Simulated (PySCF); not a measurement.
**Spin–spin coupling calculation, with input and output: C7H10O**

- system: C7H10O (1-methoxy-1,3-cyclohexadiene), SMILES COC1=CC=CCC1
- method: BLYP/def2-SVP indirect spin-spin coupling, non-relativistic, gas phase (PySCF 2.14.0)

The geometry comes from this level: GFN2-xTB. It belongs to a series of runs on one base structure; here: BLYP/def2-SVP; damp 0.2.

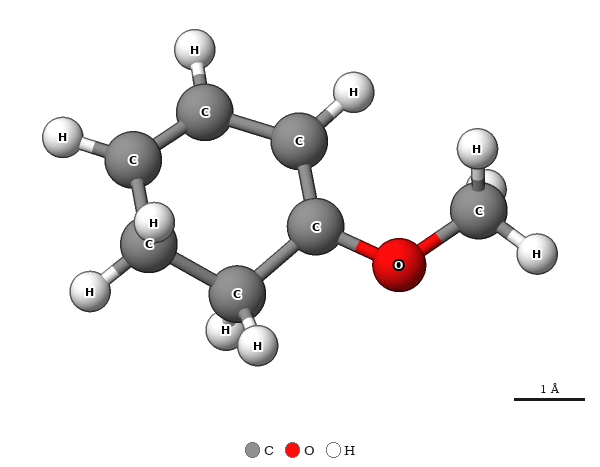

Figure 1. The input geometry (ball-and-stick view, seen at a tilt). Bond lengths as drawn: C–C 1.33 to 1.53 Å, C–H 1.08 to 1.10 Å and C–O 1.36 to 1.41 Å.

**Input file**
```
{"job": {"kind": "j", "xc": "BLYP", "basis": "def2-SVP", "scf": {"damp": 0.2}}, "charge": 0, "multiplicity": 1}
C      2.852295     0.228615     0.005256
O      1.797159    -0.701298     0.024938
C      0.526338    -0.227077    -0.081764
C      0.145475     1.048710    -0.221173
C     -1.265013     1.365666    -0.325082
C     -2.200744     0.474191    -0.005342
C     -1.813439    -0.883167     0.506599
C     -0.492129    -1.336482    -0.108747
H      3.767137    -0.353555     0.102333
H      2.872956     0.786513    -0.936481
H      2.777022     0.933571     0.839576
H      0.848558     1.865024    -0.261240
H     -1.527287     2.361044    -0.652814
H     -3.252146     0.713916    -0.047580
H     -1.712609    -0.825529     1.597725
H     -2.593137    -1.614741     0.289285
H     -0.089619    -2.202883     0.416845
H     -0.649574    -1.626201    -1.153991
```

The first line tells a small driver script what to run in PySCF; the rest is the geometry in Å.

Hardware: 1 CPU thread, shared host.

Launched with:
```bash
OMP_NUM_THREADS=1 python <driver script> task.json out
```

**What the program printed**
```
final grid: 143384 points
cycle   1  E = -347.3919278775  dE =  9.114e-01  |g| = 7.334e-01  |ddm| = 4.855e+00
cycle   2  E = -347.1848250455  dE =  2.071e-01  |g| = 1.219e+00  |ddm| = 2.453e+00
cycle   3  E = -347.5200317702  dE = -3.352e-01  |g| = 1.719e-01  |ddm| = 1.621e+00
cycle   4  E = -347.5249707092  dE = -4.939e-03  |g| = 8.013e-02  |ddm| = 2.269e-01
cycle   5  E = -347.5262042732  dE = -1.234e-03  |g| = 3.126e-02  |ddm| = 1.211e-01
cycle   6  E = -347.5264287480  dE = -2.245e-04  |g| = 1.309e-02  |ddm| = 5.294e-02
cycle   7  E = -347.5264737006  dE = -4.495e-05  |g| = 3.124e-03  |ddm| = 1.873e-02
cycle   8  E = -347.5264759886  dE = -2.288e-06  |g| = 1.148e-03  |ddm| = 4.267e-03
cycle   9  E = -347.5264763120  dE = -3.234e-07  |g| = 3.841e-04  |ddm| = 1.714e-03
cycle  10  E = -347.5264763533  dE = -4.132e-08  |g| = 4.281e-05  |ddm| = 5.394e-04
cycle  11  E = -347.5264763537  dE = -3.738e-10  |g| = 2.592e-05  |ddm| = 1.080e-04
converged SCF energy = -347.5264763537

Indirect spin-spin couplings (Hz)
  i      j    bonds     total        FC       PSO       DSO        SD
  0 C    1 O    1     28.627    29.190    -0.440    -0.122         -
  0 C    2 C    2     -3.298    -2.922    -0.347    -0.028         -
  0 C    3 C    3      8.566     8.596    -0.058     0.028         -
  0 C    4 C    4      1.096     1.111     0.030    -0.045         -
  0 C    5 C    5     -0.269    -0.239     0.026    -0.056         -
  0 C    6 C    4      0.918     0.938     0.040    -0.060         -
  0 C    7 C    3      6.092     6.152     0.025    -0.086         -
  0 C    8 H    1    201.499   200.634     0.103     0.762         -
  0 C    9 H    1    186.486   185.571     0.100     0.815         -
  0 C   10 H    1    187.049   186.137     0.098     0.815         -
  0 C   11 H    4      0.818     0.692    -0.205     0.331         -
  0 C   12 H    5     -0.167    -0.114     0.125    -0.178         -
  0 C   15 H    5      0.435     0.519     0.199    -0.284         -
  0 C   17 H    4     -0.301    -0.205     0.197    -0.293         -
  1 O    2 C    1     36.363    32.289     4.243    -0.168         -
  1 O    3 C    2      2.420     0.318     2.084     0.018         -
  1 O    4 C    3      0.009     0.156    -0.186     0.039         -
  1 O    5 C    4     -0.931    -1.001     0.036     0.034         -
  1 O    6 C    3     -4.224    -4.205    -0.044     0.025         -
  1 O    7 C    2    -23.873   -24.153     0.300    -0.020         -
  1 O    8 H    2    -14.940   -14.479    -0.515     0.055         -
  1 O    9 H    2     -1.930    -1.371    -0.674     0.115         -
  1 O   10 H    2     -1.882    -1.331    -0.666     0.115         -
  1 O   11 H    3     -2.581    -2.883     0.259     0.044         -
  1 O   12 H    4     -0.630    -0.645    -0.165     0.180         -
  1 O   14 H    4     -0.457    -0.476    -0.036     0.055         -
  1 O   15 H    4     -1.866    -1.908    -0.113     0.155         -
  1 O   16 H    3     -5.381    -5.315     0.091    -0.157         -
  1 O   17 H    3      0.716     0.705    -0.028     0.039         -
  2 C    3 C    1    193.001   199.949    -7.257     0.309         -
  2 C    4 C    2      0.218     0.068     0.118     0.033         -
  2 C    5 C    3     14.053    13.672     0.345     0.036         -
  2 C    6 C    2     -4.392    -4.357    -0.103     0.068         -
  2 C    7 C    1    110.835   111.722    -1.199     0.312         -
  2 C    8 H    3     10.888    11.223     0.212    -0.547         -
  2 C    9 H    3      1.235     1.420    -0.197     0.013         -
  2 C   10 H    3      1.416     1.607    -0.207     0.016         -
  2 C   11 H    2     -3.145    -1.689    -1.233    -0.222         -
  2 C   12 H    3      8.106     8.269     0.233    -0.396         -
  2 C   13 H    4     -2.668    -2.608     0.276    -0.336         -
  2 C   14 H    3      4.418     4.369    -0.084     0.134         -
  2 C   15 H    3     12.251    12.380     0.190    -0.319         -
  2 C   16 H    2     -8.636    -8.616    -0.127     0.107         -
  2 C   17 H    2    -10.395   -10.499    -0.063     0.168         -
  3 C    4 C    1    130.386   132.599    -2.477     0.264         -
  3 C    5 C    2     -4.996    -4.940    -0.049    -0.007         -
  3 C    6 C    3      9.420     9.527    -0.125     0.018         -
  3 C    7 C    2      5.558     5.698    -0.148     0.008         -
  3 C    8 H    4      0.301     0.499     0.160    -0.358         -
  3 C    9 H    4      1.186     1.167    -0.203     0.223         -
  3 C   10 H    4      1.134     1.115    -0.200     0.220         -
  3 C   11 H    1    220.332   218.584     0.637     1.111         -
  3 C   12 H    2      2.094     2.572    -0.293    -0.185         -
  3 C   13 H    3     10.677    10.969     0.170    -0.462         -
  3 C   14 H    4     -3.281    -3.240    -0.003    -0.038         -
  3 C   15 H    4     -1.445    -1.247     0.177    -0.376         -
  3 C   16 H    3      2.973     3.148     0.262    -0.437         -
  3 C   17 H    3      5.444     5.530     0.038    -0.124         -
  4 C    5 C    1    183.682   191.789    -8.320     0.212         -
  4 C    6 C    2     -1.374    -1.121    -0.245    -0.008         -
  4 C    7 C    3      9.297     9.398    -0.123     0.021         -
  4 C    8 H    5     -0.160    -0.065     0.188    -0.283         -
  4 C    9 H    5     -0.448    -0.415     0.058    -0.091         -
  4 C   10 H    5     -0.420    -0.387     0.061    -0.094         -
  4 C   11 H    2     -1.020    -0.513    -0.328    -0.180         -
  4 C   12 H    1    224.390   223.213     0.232     0.945         -
  4 C   13 H    2     -0.452     1.170    -1.197    -0.425         -
  4 C   14 H    3      7.985     8.158    -0.003    -0.170         -
  4 C   15 H    3      7.273     7.500     0.223    -0.450         -
  4 C   17 H    4     -2.635    -2.579    -0.020    -0.036         -
  5 C    6 C    1     95.382    96.063    -0.918     0.236         -
  5 C    7 C    2     -6.258    -6.247    -0.048     0.037         -
  5 C    9 H    6      0.609     0.684     0.107    -0.182         -
  5 C   10 H    6      0.539     0.603     0.089    -0.154         -
  5 C   11 H    3      6.333     6.607     0.198    -0.472         -
  5 C   12 H    2     -1.563     0.058    -1.193    -0.428         -
  5 C   13 H    1    226.837   225.665     0.257     0.915         -
  5 C   14 H    2    -11.390   -11.543     0.180    -0.028         -
  5 C   15 H    2     -7.494    -7.361    -0.042    -0.091         -
  5 C   16 H    3     10.186    10.351     0.233    -0.399         -
  5 C   17 H    3      3.939     3.903     0.015     0.022         -
  6 C    7 C    1     79.528    79.449    -0.161     0.240         -
  6 C    9 H    5     -0.283    -0.218     0.153    -0.218         -
  6 C   10 H    5     -0.175    -0.131     0.097    -0.141         -
  6 C   11 H    4     -0.641    -0.495     0.222    -0.368         -
  6 C   12 H    3      9.415     9.664     0.221    -0.470         -
  6 C   13 H    2      5.338     5.491     0.080    -0.232         -
  6 C   14 H    1    158.971   157.313     0.700     0.959         -
  6 C   15 H    1    174.734   173.099     0.727     0.908         -
  6 C   16 H    2     -4.430    -4.487     0.139    -0.081         -
  6 C   17 H    2     -6.634    -6.706     0.122    -0.050         -
  7 C    8 H    4     -0.367    -0.277     0.200    -0.291         -
  7 C    9 H    4     -0.375    -0.284     0.152    -0.244         -
  7 C   10 H    4     -0.339    -0.243     0.165    -0.260         -
  7 C   11 H    3      5.273     5.498     0.228    -0.453         -
  7 C   12 H    4     -1.322    -1.182     0.231    -0.370         -
  7 C   13 H    3      4.936     5.053     0.261    -0.378         -
  7 C   14 H    2     -6.673    -6.729     0.090    -0.034         -
  7 C   15 H    2     -4.454    -4.510     0.125    -0.068         -
  7 C   16 H    1    174.254   172.650     0.592     1.013         -
  7 C   17 H    1    161.715   160.047     0.639     1.029         -
  8 H    9 H    2     -9.233    -8.623     1.896    -2.506         -
  8 H   10 H    2     -9.192    -8.580     1.897    -2.510         -
  8 H   11 H    5     -0.418    -0.028     0.793    -1.183         -
  8 H   12 H    6     -0.236     0.081     0.708    -1.024         -
  8 H   13 H    7     -0.296     0.028     0.680    -1.003         -
  8 H   14 H    6     -0.255    -0.024     0.496    -0.728         -
  8 H   15 H    6     -0.261     0.029     0.667    -0.957         -
  8 H   16 H    5     -0.204     0.025     0.457    -0.686         -
  8 H   17 H    5     -0.284     0.038     0.682    -1.004         -
  9 H   10 H    2     -8.060    -7.546     1.792    -2.305         -
  9 H   13 H    7     -0.481    -0.201     0.565    -0.845         -
  9 H   15 H    6     -0.226     0.074     0.676    -0.976         -
  9 H   16 H    5     -0.358     0.046     0.843    -1.248         -
 10 H   11 H    5      0.182    -0.452    -1.363     1.998         -
 10 H   13 H    7     -0.388    -0.117     0.537    -0.808         -
 10 H   15 H    6     -0.238     0.058     0.656    -0.952         -
 10 H   16 H    5     -0.302     0.008     0.599    -0.909         -
 10 H   17 H    5     -0.261     0.169     0.908    -1.338         -
 11 H   12 H    3      4.296     4.248     0.089    -0.042         -
 11 H   13 H    4     -0.295     0.326     1.123    -1.744         -
 11 H   14 H    5      0.160     0.561     0.728    -1.129         -
 11 H   15 H    5     -0.566     0.025     1.162    -1.754         -
 11 H   17 H    4     -2.440    -1.903     0.998    -1.535         -
 12 H   13 H    3      6.464     6.901     0.114    -0.550         -
 12 H   14 H    4     -3.252    -2.691     1.009    -1.571         -
 12 H   15 H    4     -1.057    -0.470     1.166    -1.752         -
 12 H   16 H    5     -0.655    -0.052     1.188    -1.791         -
 13 H   14 H    3      1.668     2.026     0.910    -1.269         -
 13 H   15 H    3      4.851     4.773     0.143    -0.066         -
 13 H   16 H    4     -0.197     0.315     1.233    -1.745         -
 13 H   17 H    4     -1.280    -0.951     0.711    -1.041         -
 14 H   15 H    2    -13.288   -12.967     1.692    -2.013         -
 14 H   16 H    3      5.382     5.251    -0.021     0.151         -
 14 H   17 H    3     14.768    15.574     1.772    -2.578         -
 15 H   16 H    3      0.814     0.961     0.423    -0.569         -
 15 H   17 H    3      5.710     5.596     0.009     0.105         -
 16 H   17 H    2    -12.683   -12.455     1.557    -1.786         -
```

**Key numbers**

- outcome: converged
- total energy: −347.526476 hartree
- HOMO: −4.31 eV
- LUMO: −0.82 eV
- dipole moment: 1.06 D
- wall time: 81 s
- peak memory: 0.95 GiB

**Remarks**

Settings chosen away from the usual ones: BLYP/def2-SVP; damp 0.2.
